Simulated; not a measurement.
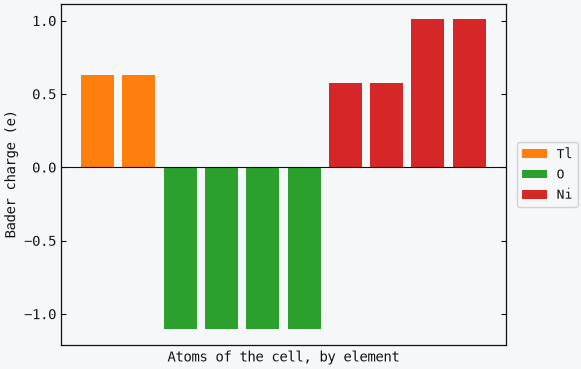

Bader charges of the atoms (positive: electrons lost).

System: TlNi$_{2}$O$_{2}$, space group Imma (No. 74), 10 atoms in the cell, a structure borrowed from another compound.

```yaml
crystal:
  lattice:
    - [0.00000, 6.00923, 0.00000]
    - [5.48595, 0.00000, 0.00000]
    - [2.74298, 3.00461, -4.45032]
  atoms:
    - { symbol: Tl, position: [0.35900, 0.10900, 0.78200] }
    - { symbol: Tl, position: [0.64100, 0.89100, 0.21800] }
    - { symbol: Ni, position: [0.50000, 0.50000, 0.00000] }
    - { symbol: Ni, position: [0.00000, 0.50000, 0.00000] }
    - { symbol: O, position: [0.83400, 0.29800, 0.40400] }
    - { symbol: O, position: [0.26200, 0.29800, 0.40400] }
    - { symbol: O, position: [0.16600, 0.70200, 0.59600] }
    - { symbol: O, position: [0.73800, 0.70200, 0.59600] }
    - { symbol: Ni, position: [0.00000, 0.00000, 0.50000] }
    - { symbol: Ni, position: [0.00000, 0.50000, 0.50000] }
```

Method: DFT with a composed functional (r2SCAN exchange, PBEsol correlation), PAW plane waves, no spin polarisation, 6×7×7 k mesh, Fermi-Dirac smearing of 0.031 eV.

Q: Which way does charge flow, and how much?

A: The Bader charges are Ni from +0.58 to +1.01 e, Tl +0.63 e and O −1.11 e. Summed over the cell, Ni gives up most (3.2 e) and O takes most (4.4 e).

Q: Are all Ni atoms alike?

A: The charges of the Ni atoms differ by up to 0.43 e, so they sit on unlike sites.

The structure was built from a prototype or by substitution, so it need not be a known phase. The atoms aren't at rest in this cell (largest force 1.1 eV/Å), so the relaxed material can differ. The cell is at −9 GPa in this functional. Spin-orbit coupling is left out, which matters for Tl.

Time and hardware: the run behind this (10 atoms in its input) took 6 min on one thread (processor not recorded). The program was a development build.
